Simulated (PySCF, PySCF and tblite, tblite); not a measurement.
# C₅H₃N₃OS: a path driven as rotation about a bond, and NMR exchange

Aim: the barrier and rate of rotation about a bond in C₅H₃N₃OS (`C=COc1nc(C#N)ns1`), and what it does to NMR lines.

Computed with tblite 0.8.0 (tight binding) and PySCF 2.14.0 (DFT, with response routines of our own); each step states its level. Atoms count from 0 throughout.

### 1 The starting structure

13 atoms, charge 0, multiplicity 1; geometry from: force field or distance geometry start.

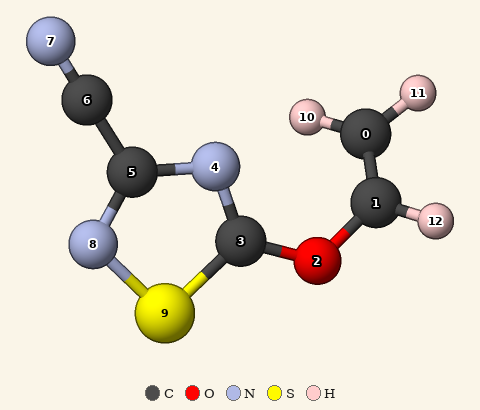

The starting geometry (carbon dark grey, oxygen red, nitrogen light blue, sulfur yellow, hydrogen pink), atoms numbered.

### 2 GFN2-xTB relaxation, start minimum

Job settings and geometry (Å):

```
{"job": {"xc": "GFN2-xTB", "basis": "xTB", "kind": "relax"}, "charge": 0, "multiplicity": 1}
C     -2.248200    -0.717900    -0.071500
C     -2.125700     0.304700     0.780600
O     -1.153200     1.281000     0.779400
C      0.117500     1.020400     0.511800
N      0.658700    -0.188300     0.492200
C      2.009200    -0.032400     0.215000
C      2.863500    -1.183200     0.108200
N      3.550300    -2.120400     0.029800
N      2.543800     1.183000     0.057500
S      1.264800     2.258600     0.256600
H     -1.564900    -0.877400    -0.889400
H     -3.083000    -1.418800     0.032000
H     -2.837300     0.491000     1.595900
```

Run with:

```sh
$ OMP_NUM_THREADS=1 python ens_run.py task.json out
```

This one command runs the whole study; its stages follow in the order run.

Log:

```text
step      E/eV     max force
  0    -768.28853    2.615
  1    -768.36472    6.829
  2    -768.46466    2.326
  3    -768.52297    0.876
  4    -768.53390    0.344
  5    -768.53800    0.276
  6    -768.54198    0.150
  7    -768.54408    0.126
  8    -768.54548    0.121
  9    -768.54700    0.087
 10    -768.54831    0.090
 11    -768.54944    0.099
 12    -768.55045    0.083
 13    -768.55133    0.081
 14    -768.55216    0.082
 15    -768.55317    0.095
 16    -768.55464    0.129
 17    -768.55648    0.124
 18    -768.55820    0.147
 19    -768.55950    0.134
 20    -768.56058    0.099
 21    -768.56197    0.113
 22    -768.56398    0.132
 23    -768.56620    0.128
 24    -768.56795    0.123
 25    -768.56955    0.116
 26    -768.57144    0.138
 27    -768.57331    0.139
 28    -768.57501    0.106
 29    -768.57647    0.105
 30    -768.57801    0.122
 31    -768.58005    0.179
 32    -768.58207    0.205
 33    -768.58595    0.186
 34    -768.59052    0.206
 35    -768.59691    0.235
 36    -768.60004    0.231
 37    -768.60314    0.236
 38    -768.60612    0.188
 39    -768.60826    0.123
 40    -768.61017    0.099
 41    -768.61154    0.144
 42    -768.61277    0.095
 43    -768.61405    0.086
 44    -768.61529    0.093
 45    -768.61628    0.083
 46    -768.61711    0.080
 47    -768.61798    0.081
 48    -768.61883    0.103
 49    -768.61973    0.089
 50    -768.62066    0.086
 51    -768.62197    0.104
 52    -768.62274    0.088
 53    -768.62413    0.088
 54    -768.62512    0.081
 55    -768.62574    0.104
 56    -768.62660    0.161
 57    -768.62750    0.124
 58    -768.62868    0.064
 59    -768.62919    0.109
 60    -768.63004    0.096
 61    -768.63126    0.078
 62    -768.63176    0.050
 63    -768.63194    0.033
 64    -768.63205    0.037
 65    -768.63217    0.041
 66    -768.63239    0.031
 67    -768.63254    0.032
 68    -768.63271    0.040
 69    -768.63294    0.045
 70    -768.63322    0.037
 71    -768.63343    0.028
 72    -768.63353    0.022
 73    -768.63358    0.016
 74    -768.63360    0.012
 75    -768.63362    0.006
 76    -768.63362    0.004
 77    -768.63362    0.004
 78    -768.63362    0.003
 79    -768.63363    0.004
 80    -768.63363    0.004
 81    -768.63363    0.004
 82    -768.63363    0.003
 83    -768.63363    0.003
 84    -768.63363    0.002
```

The energy fell by 0.345 eV, and the atoms moved 0.50 Å (root mean square).

### 3 Relaxed scan, rotation

Job settings and geometry (Å):

```
{"job": {"xc": "GFN2-xTB", "basis": "xTB", "coordinate": [["t", [4, 3, 2, 1], 0.5], ["t", [9, 3, 2, 1], 0.5]], "kind": "drive"}, "charge": 0, "multiplicity": 1}
C     -2.138344    -0.865029     0.239471
C     -2.192992     0.411142     0.568158
O     -1.146744     1.299062     0.716792
C      0.109438     0.969904     0.538406
N      0.643148    -0.159217     0.212563
C      1.991455    -0.018876     0.146205
C      2.802951    -1.126103    -0.194225
N      3.442834    -2.033508    -0.471405
N      2.510194     1.154722     0.403735
S      1.344520     2.227026     0.762376
H     -1.211975    -1.372987     0.042427
H     -3.048364    -1.430371     0.162612
H     -3.110509     0.944721     0.771010
```

Log:

```text
point  coordinate     E/eV
  0    104.500     -768.61785
  1    119.400     -768.58058
  2    134.200     -768.51632
  3    149.300     -768.45462
  4    164.400     -768.39895
  5    179.800     -768.38587
  6    195.000     -768.39369
  7    210.100     -768.42584
  8    225.100     -768.45968
  9    240.000     -768.48518
 10    254.900     -768.49872
 11    269.800     -768.50406
```

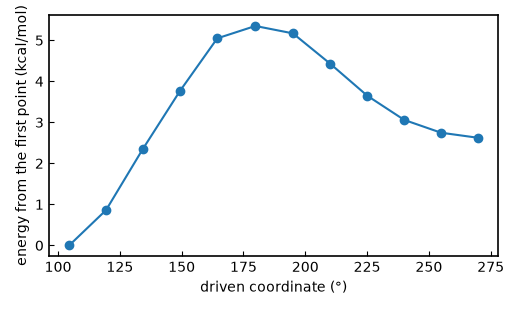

Energy along the scan.

### 4 Nudged elastic band, leg 1

Changed since step 3:

```diff
@@ -1,2 +1,2 @@
-{"job": {"xc": "GFN2-xTB", "basis": "xTB", "coordinate": [["t", [4, 3, 2, 1], 0.5], ["t", [9, 3, 2, 1], 0.5]], "kind": "drive"}, "charge": 0, "multiplicity": 1}
+{"job": {"xc": "GFN2-xTB", "basis": "xTB", "kind": "neb"}, "charge": 0, "multiplicity": 1}
 C     -2.138344    -0.865029     0.239471
```

Log:

```text
image   E - E0 / eV
  0       0.0000
  1       0.0668
  2       0.1980
  3       0.2461
  4       0.1798
  5       0.1390
  6       0.1277
```

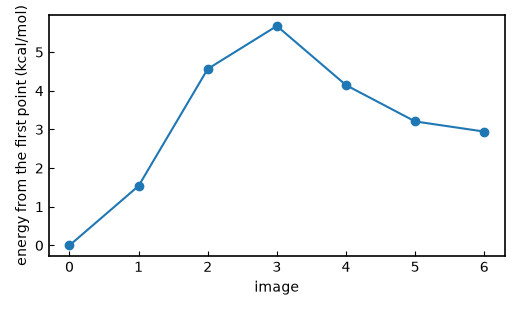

Energy along the band.

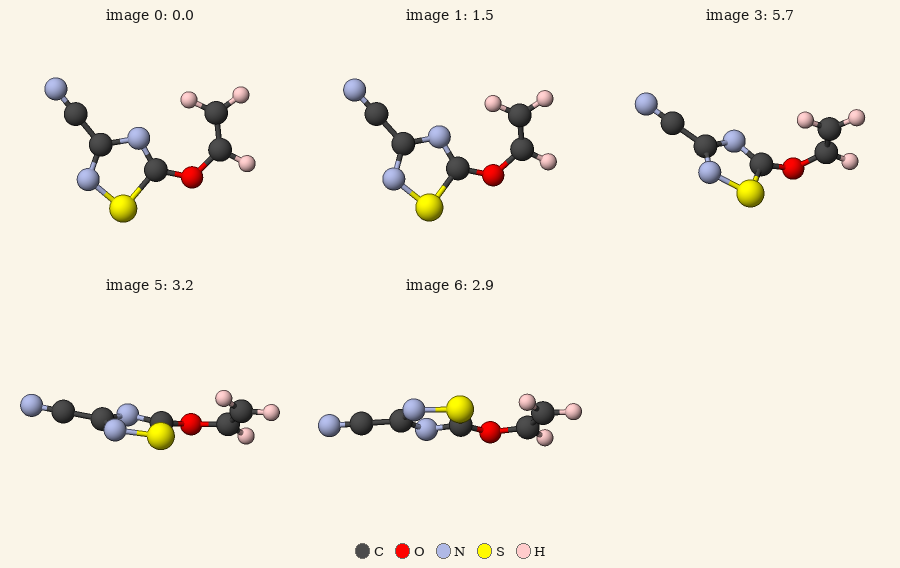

Images along the band, with energies in kcal/mol.

### 5 Saddle search, leg 1

Job settings and geometry (Å):

```
{"job": {"xc": "GFN2-xTB", "basis": "xTB", "kind": "saddle"}, "charge": 0, "multiplicity": 1}
C     -2.215722    -0.635846     0.569459
C     -2.224996     0.506536    -0.089323
O     -1.121159     1.192333    -0.550153
C      0.086870     0.779210    -0.200858
N      0.903018     0.103983    -0.928487
C      2.068422    -0.079339    -0.263349
C      3.117120    -0.827077    -0.848400
N      3.951279    -1.449857    -1.323112
N      2.178505     0.424778     0.942969
S      0.819170     1.191880     1.368247
H     -1.306810    -1.159699     0.812791
H     -3.137395    -1.092771     0.873228
H     -3.118303     1.045868    -0.363012
```

Log:

```text
step      E/eV     max force
  0    -768.38749   0.0166
  1    -768.38486   0.1252
  2    -768.38665   0.0310
  3    -768.38582   0.0446
  4    -768.38577   0.0254
  5    -768.38582   0.0079
  6    -768.38582   0.0000
lowest wavenumbers (cm-1): -62.9 85.8 116.5 144.1 146.0 284.1
```

Point group C1; 1 imaginary mode, 63i cm⁻¹, carried by C0, S9, O2. Steps downhill from it reached both ends.

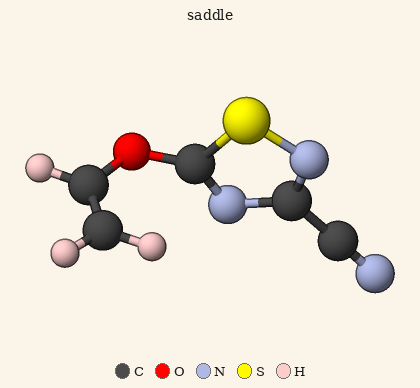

The saddle point.

### 6 Shieldings, start: BP86/pcSseg-1

Job settings and geometry (Å):

```
{"job": {"kind": "nmr", "xc": "BP86", "basis": "pcSseg-1", "pop": false}, "charge": 0, "multiplicity": 1}
C     -2.138344    -0.865029     0.239471
C     -2.192992     0.411142     0.568158
O     -1.146744     1.299062     0.716792
C      0.109438     0.969904     0.538406
N      0.643148    -0.159217     0.212563
C      1.991455    -0.018876     0.146205
C      2.802951    -1.126103    -0.194225
N      3.442834    -2.033508    -0.471405
N      2.510194     1.154722     0.403735
S      1.344520     2.227026     0.762376
H     -1.211975    -1.372987     0.042427
H     -3.048364    -1.430371     0.162612
H     -3.110509     0.944721     0.771010
```

Log:

```text
coarse grid: 13192 points
cycle   1  E = -829.7037490928  dE =  1.920e+00  |g| = 7.845e-01  |ddm| = 3.911e+00
cycle   2  E = -829.0988650871  dE =  6.049e-01  |g| = 1.769e+00  |ddm| = 2.449e+00
cycle   3  E = -829.8041592861  dE = -7.053e-01  |g| = 3.893e-01  |ddm| = 1.909e+00
cycle   4  E = -829.8319230313  dE = -2.776e-02  |g| = 1.692e-01  |ddm| = 3.690e-01
cycle   5  E = -829.8369576865  dE = -5.035e-03  |g| = 7.178e-02  |ddm| = 1.778e-01
cycle   6  E = -829.8380323802  dE = -1.075e-03  |g| = 3.024e-02  |ddm| = 8.573e-02
cycle   7  E = -829.8382215053  dE = -1.891e-04  |g| = 8.156e-03  |ddm| = 2.779e-02
cycle   8  E = -829.8382328369  dE = -1.133e-05  |g| = 3.927e-03  |ddm| = 1.002e-02
cycle   9  E = -829.8382364470  dE = -3.610e-06  |g| = 1.592e-03  |ddm| = 4.801e-03
final grid: 128088 points
cycle  10  E = -829.9331470877  dE = -2.758e-05  |g| = 1.159e-02  |ddm| = 3.133e-02
cycle  11  E = -829.9329920859  dE =  1.550e-04  |g| = 2.920e-02  |ddm| = 2.969e-02
cycle  12  E = -829.9331675457  dE = -1.755e-04  |g| = 4.518e-03  |ddm| = 2.524e-02
cycle  13  E = -829.9331724456  dE = -4.900e-06  |g| = 9.870e-04  |ddm| = 4.196e-03
cycle  14  E = -829.9331726523  dE = -2.066e-07  |g| = 5.557e-04  |ddm| = 1.220e-03
cycle  15  E = -829.9331727034  dE = -5.113e-08  |g| = 1.598e-04  |ddm| = 5.944e-04
cycle  16  E = -829.9331727326  dE = -2.917e-08  |g| = 3.727e-05  |ddm| = 1.508e-04
cycle  17  E = -829.9331727328  dE = -2.567e-10  |g| = 2.465e-05  |ddm| = 4.790e-05
converged SCF energy = -829.9331727328

GIAO shielding tensors (ppm)
atom      isotropic    diamagn.    paramagn.     s11        s22        s33       span
  0 C       74.669     258.538    -183.869    -30.355     89.044    165.318    195.673
  1 C       32.084     249.201    -217.117    -64.598     74.376     86.474    151.072
  2 O      126.184     397.516    -271.333    -13.004     98.716    292.839    305.843
  3 C       -8.677     257.435    -266.112    -57.298     -6.917     38.185     95.482
  4 N      -23.340     336.938    -360.278   -213.371    -54.272    197.624    410.995
  5 C       40.878     253.296    -212.418    -24.586     73.034     74.187     98.773
  6 C       67.330     256.998    -189.669    -44.389    -36.095    282.473    326.862
  7 N      -44.890     340.580    -385.470   -207.117   -188.690    261.136    468.253
  8 N      -54.886     327.604    -382.489   -273.886    -77.430    186.658    460.545
  9 S      103.180    1056.412    -953.232    -35.786    150.035    195.291    231.077
 10 H       24.281      33.528      -9.247     19.102     25.244     28.498      9.396
 11 H       26.351      28.658      -2.307     25.165     25.588     28.301      3.136
 12 H       24.943      28.589      -3.646     21.048     26.279     27.503      6.455
```

Run time: 36 s. Hardware: 1 thread of Intel Xeon Platinum 8488C, shared host; peak memory 0.7 GiB.

In short: HOMO -6.73 eV, LUMO -3.17 eV; dipole 5.29 D.

### 7 Shieldings, saddle of leg 1: BP86/pcSseg-1

Job settings and geometry (Å):

```
{"job": {"kind": "nmr", "xc": "BP86", "basis": "pcSseg-1", "pop": false}, "charge": 0, "multiplicity": 1}
C     -2.221413    -0.649077     0.555827
C     -2.222980     0.493553    -0.101812
O     -1.117493     1.230915    -0.469636
C      0.093424     0.800181    -0.150436
N      0.870063     0.081405    -0.880759
C      2.058965    -0.090208    -0.255809
C      3.088192    -0.848247    -0.862115
N      3.914438    -1.465771    -1.357022
N      2.222586     0.459878     0.924411
S      0.889597     1.259716     1.371622
H     -1.315623    -1.140859     0.867348
H     -3.147069    -1.136873     0.792267
H     -3.112686     1.005388    -0.433887
```

Log:

```text
coarse grid: 13192 points
cycle   1  E = -829.6931761155  dE =  1.923e+00  |g| = 8.011e-01  |ddm| = 3.918e+00
cycle   2  E = -829.0925162456  dE =  6.007e-01  |g| = 1.793e+00  |ddm| = 2.486e+00
cycle   3  E = -829.7958180739  dE = -7.033e-01  |g| = 3.975e-01  |ddm| = 1.932e+00
cycle   4  E = -829.8265850672  dE = -3.077e-02  |g| = 1.484e-01  |ddm| = 3.635e-01
cycle   5  E = -829.8295805969  dE = -2.996e-03  |g| = 8.388e-02  |ddm| = 1.675e-01
cycle   6  E = -829.8311249658  dE = -1.544e-03  |g| = 2.737e-02  |ddm| = 8.847e-02
cycle   7  E = -829.8312674921  dE = -1.425e-04  |g| = 9.258e-03  |ddm| = 2.591e-02
cycle   8  E = -829.8312831086  dE = -1.562e-05  |g| = 4.082e-03  |ddm| = 1.061e-02
cycle   9  E = -829.8312873378  dE = -4.229e-06  |g| = 1.312e-03  |ddm| = 4.874e-03
final grid: 128088 points
cycle  10  E = -829.9261367102  dE = -3.258e-05  |g| = 1.044e-02  |ddm| = 3.434e-02
cycle  11  E = -829.9260275436  dE =  1.092e-04  |g| = 2.481e-02  |ddm| = 2.551e-02
cycle  12  E = -829.9261532917  dE = -1.257e-04  |g| = 4.148e-03  |ddm| = 2.166e-02
cycle  13  E = -829.9261575763  dE = -4.285e-06  |g| = 8.294e-04  |ddm| = 3.849e-03
cycle  14  E = -829.9261576515  dE = -7.520e-08  |g| = 5.102e-04  |ddm| = 1.040e-03
cycle  15  E = -829.9261577127  dE = -6.121e-08  |g| = 1.595e-04  |ddm| = 5.605e-04
cycle  16  E = -829.9261577190  dE = -6.294e-09  |g| = 2.496e-05  |ddm| = 1.482e-04
cycle  17  E = -829.9261577191  dE = -1.446e-10  |g| = 1.186e-05  |ddm| = 3.382e-05
converged SCF energy = -829.9261577191

GIAO shielding tensors (ppm)
atom      isotropic    diamagn.    paramagn.     s11        s22        s33       span
  0 C       86.621     258.610    -171.989     -5.857     98.015    167.705    173.563
  1 C       22.203     249.104    -226.901    -74.963     53.103     88.468    163.431
  2 O      132.596     398.914    -266.318     21.338    155.625    220.825    199.487
  3 C      -11.053     259.312    -270.364    -70.975      1.829     35.987    106.962
  4 N      -52.867     332.312    -385.180   -268.702    -81.152    191.252    459.954
  5 C       38.051     256.142    -218.091    -32.088     65.537     80.704    112.792
  6 C       67.385     255.991    -188.606    -43.572    -36.276    282.005    325.577
  7 N      -47.696     340.193    -387.889   -209.506   -191.524    257.941    467.447
  8 N      -80.090     330.467    -410.556   -315.419    -99.378    174.528    489.948
  9 S       75.011    1057.451    -982.440   -106.519     86.718    244.834    351.353
 10 H       27.848      34.208      -6.361     25.385     26.050     32.108      6.723
 11 H       27.131      28.454      -1.323     26.036     26.310     29.047      3.011
 12 H       24.675      28.462      -3.788     22.448     25.211     26.365      3.916
```

It took 36 s on 1 thread of Intel Xeon Platinum 8488C, shared host; peak memory 0.72 GiB.

This run: HOMO -6.90 eV, LUMO -3.37 eV; dipole 5.63 D.

### 8 Shieldings, end: BP86/pcSseg-1

Job settings and geometry (Å):

```
{"job": {"kind": "nmr", "xc": "BP86", "basis": "pcSseg-1", "pop": false}, "charge": 0, "multiplicity": 1}
C     -2.548159    -0.080812     1.288225
C     -2.252320     0.439978     0.110377
O     -1.052849     0.528075    -0.537352
C      0.113229     0.155957    -0.067928
N      1.182714     0.247114    -0.789439
C      2.255236    -0.169982    -0.080558
C      3.547009    -0.165327    -0.659739
N      4.591200    -0.162666    -1.127180
N      2.072193    -0.578930     1.150667
S      0.503901    -0.479441     1.546598
H     -1.843107    -0.545217     1.952442
H     -3.568439    -0.056227     1.622989
H     -3.002950     0.887127    -0.526803
```

Log:

```text
coarse grid: 13192 points
cycle   1  E = -829.6956650317  dE =  1.954e+00  |g| = 7.994e-01  |ddm| = 3.917e+00
cycle   2  E = -829.0827047831  dE =  6.130e-01  |g| = 1.812e+00  |ddm| = 2.467e+00
cycle   3  E = -829.8033420190  dE = -7.206e-01  |g| = 3.680e-01  |ddm| = 1.903e+00
cycle   4  E = -829.8272655159  dE = -2.392e-02  |g| = 1.723e-01  |ddm| = 3.561e-01
cycle   5  E = -829.8324024743  dE = -5.137e-03  |g| = 7.556e-02  |ddm| = 1.807e-01
cycle   6  E = -829.8336204747  dE = -1.218e-03  |g| = 2.820e-02  |ddm| = 8.688e-02
cycle   7  E = -829.8337875995  dE = -1.671e-04  |g| = 8.880e-03  |ddm| = 2.800e-02
cycle   8  E = -829.8337999858  dE = -1.239e-05  |g| = 4.701e-03  |ddm| = 1.065e-02
cycle   9  E = -829.8338055800  dE = -5.594e-06  |g| = 1.344e-03  |ddm| = 5.454e-03
final grid: 128088 points
cycle  10  E = -829.9274600912  dE = -3.043e-05  |g| = 1.015e-02  |ddm| = 3.036e-02
cycle  11  E = -829.9273681028  dE =  9.199e-05  |g| = 2.317e-02  |ddm| = 2.398e-02
cycle  12  E = -829.9274767357  dE = -1.086e-04  |g| = 3.883e-03  |ddm| = 1.942e-02
cycle  13  E = -829.9274801140  dE = -3.378e-06  |g| = 9.168e-04  |ddm| = 3.495e-03
cycle  14  E = -829.9274802111  dE = -9.707e-08  |g| = 5.917e-04  |ddm| = 1.242e-03
cycle  15  E = -829.9274802986  dE = -8.757e-08  |g| = 1.540e-04  |ddm| = 6.312e-04
cycle  16  E = -829.9274803042  dE = -5.603e-09  |g| = 3.947e-05  |ddm| = 1.387e-04
cycle  17  E = -829.9274803044  dE = -1.648e-10  |g| = 2.862e-05  |ddm| = 4.911e-05
converged SCF energy = -829.9274803044

GIAO shielding tensors (ppm)
atom      isotropic    diamagn.    paramagn.     s11        s22        s33       span
  0 C       83.872     258.713    -174.841    -10.590     93.339    168.867    179.456
  1 C       31.331     247.638    -216.307    -68.132     67.678     94.446    162.579
  2 O       96.242     398.747    -302.505    -49.836     66.637    271.923    321.759
  3 C       -3.612     258.094    -261.706    -56.105      1.039     44.230    100.335
  4 N      -31.870     331.645    -363.516   -231.414    -60.247    196.051    427.465
  5 C       41.525     257.177    -215.652    -28.300     66.144     86.731    115.031
  6 C       67.417     255.524    -188.106    -44.329    -36.512    283.093    327.422
  7 N      -46.910     340.045    -386.954   -209.860   -192.268    261.398    471.258
  8 N      -50.175     332.435    -382.610   -258.721    -70.415    178.610    437.331
  9 S      114.940    1058.210    -943.270     -3.047    130.993    216.874    219.921
 10 H       26.912      33.051      -6.139     23.048     26.826     30.861      7.813
 11 H       26.479      27.230      -0.750     24.958     26.031     28.449      3.492
 12 H       24.574      28.411      -3.837     20.370     25.985     27.367      6.997
```

Wall time 35 s (1 thread of Intel Xeon Platinum 8488C, shared host); peak memory 0.76 GiB.

In short: HOMO -7.01 eV, LUMO -3.15 eV; dipole 6.80 D.

### 9 Barriers, rates and exchange

Job settings and geometry (Å):

```
{"job": {"smiles": "C=COc1nc(C#N)ns1", "charge": 0, "mult": 1, "motion": "rotation", "what": "aryl ether", "atoms": [3, 2], "drives": [{"terms": [["t", [4, 3, 2, 1], 0.5], ["t", [9, 3, 2, 1], 0.5]], "by": 180, "n": 12}], "study": "path", "level": {"kind": "nmr", "xc": "BP86", "basis": "pcSseg-1"}, "fields": [80, 100, 360], "first": 3, "seed": 860, "kind": "path"}, "charge": 0, "multiplicity": 1}
C     -2.138344    -0.865029     0.239471
C     -2.192992     0.411142     0.568158
O     -1.146744     1.299062     0.716792
C      0.109438     0.969904     0.538406
N      0.643148    -0.159217     0.212563
C      1.991455    -0.018876     0.146205
C      2.802951    -1.126103    -0.194225
N      3.442834    -2.033508    -0.471405
N      2.510194     1.154722     0.403735
S      1.344520     2.227026     0.762376
H     -1.211975    -1.372987     0.042427
H     -3.048364    -1.430371     0.162612
H     -3.110509     0.944721     0.771010
```

Log:

```text
stationary points (kcal/mol above the start)
  n  kind          group   xTB      DFT    lowest mode
  0  minimum      Cs       0.00     0.00      57.8
  1  saddle       C1       5.71     4.01     -62.9
  2  minimum      C1       2.94     3.17      14.8

GFN2-xTB energies: T/K, barrier G, reaction G (kcal/mol), k forward, k back (1/s)
 150.00     5.60     2.77    4.3e+04   2.35e+08
 200.00     5.69     2.73   5.02e+06   2.42e+09
 250.00     5.80     2.69    8.9e+07      1e+10
 298.15     5.91     2.66   5.77e+08   2.55e+10
 350.00     6.04     2.62   2.45e+09   5.29e+10
 400.00     6.18     2.58      7e+09      9e+10
 500.00     6.48     2.51   3.07e+10   1.93e+11

BP86/pcSseg-1 + D3(BJ) energies: T/K, barrier G, reaction G (kcal/mol), k forward, k back (1/s)
 150.00     3.90     3.00   1.29e+07   1.51e+11
 200.00     3.99     2.96   3.63e+08   3.09e+11
 250.00     4.10     2.92   2.73e+09   4.86e+11
 298.15     4.21     2.88   1.02e+10    6.6e+11
 350.00     4.34     2.84   2.83e+10   8.45e+11
 400.00     4.48     2.81   5.95e+10   1.02e+12
 500.00     4.78     2.74    1.7e+11   1.34e+12
```

Barriers by level (kcal/mol; entropies in cal/(mol K)). Zero-point and thermal terms come from xTB in every row. ΔG‡ leaves symmetry out; the rate counts equivalent paths (a factor of 2); effective ΔG‡, where given, is the barrier that would give that rate by Eyring's equation alone:

```csv
level,ΔE‡,with zero-point,ΔH‡,ΔS‡,ΔG‡ (298 K),ΔE of reaction,k at 298 K (1/s),effective ΔG‡
GFN2-xTB,5.71,5.45,5.00,-3.0,5.91,2.94,5.8e+08,5.50
BP86/pcSseg-1 + D3(BJ),4.01,3.75,3.30,-3.0,4.21,3.17,1e+10,3.80
```

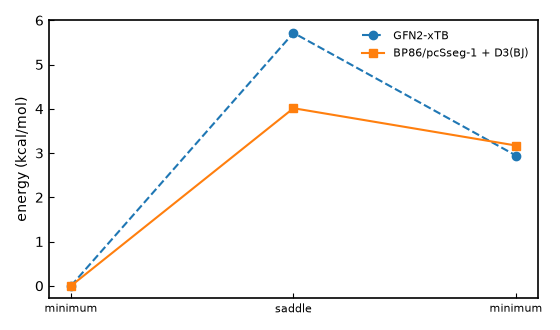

The xTB stationary points, at both levels.

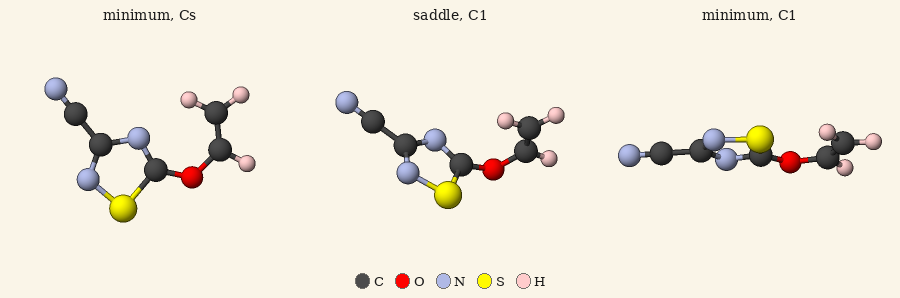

The stationary points in order.

Sites that the driver pairs across this motion, and where their lines would merge (no couplings; faster rotations or exchange between molecules can average them sooner):

```csv
nucleus,sites: shielding (ppm),proton frequency (MHz),spread (Hz),coalescence (K),lines at 298 K
17O,O2: 126.2; O2 (end): 96.2,360,1462,not given,–
1H,H10: 24.28; H10 (end): 26.91,360,947,not given,–
13C,C0: 74.7; C0 (end): 83.9,360,833,not given,–
13C,C3: -8.7; C3 (end): -3.6,360,459,not given,–
15N,N4: -23.3; N4 (end): -31.9,360,311,not given,–
15N,N8: -54.9; N8 (end): -50.2,360,172,not given,–
1H,H12: 24.94; H12 (end): 24.57,360,133,not given,–
15N,N7: -44.9; N7 (end): -46.9,360,74,not given,–
```

A dash: the driver gave no coalescence for this row (it judged the minor form too scarce).

Rows that set an atom against itself at the end compare its shielding in the two forms.

Lines of quadrupolar nuclei are broad, so their coalescence could hardly be seen.

### 10 Results

| quantity | value |
| --- | --- |
| barrier (BP86/pcSseg-1 + D3(BJ)) | ΔE‡ 4.0, ΔG‡(298 K) 4.2 kcal/mol |
| barrier (GFN2-xTB) | ΔE‡ 5.7 kcal/mol |
| rate at 298 K | 1e+10 s⁻¹ |
| end of the path | 3.2 kcal/mol from the start |

In words: DFT puts the top 4.0 kcal/mol above the start (xTB: 5.7); the rate from the DFT barrier is 1e+10 s⁻¹ at 298 K. An error of 1.4 kcal/mol changes that rate tenfold.
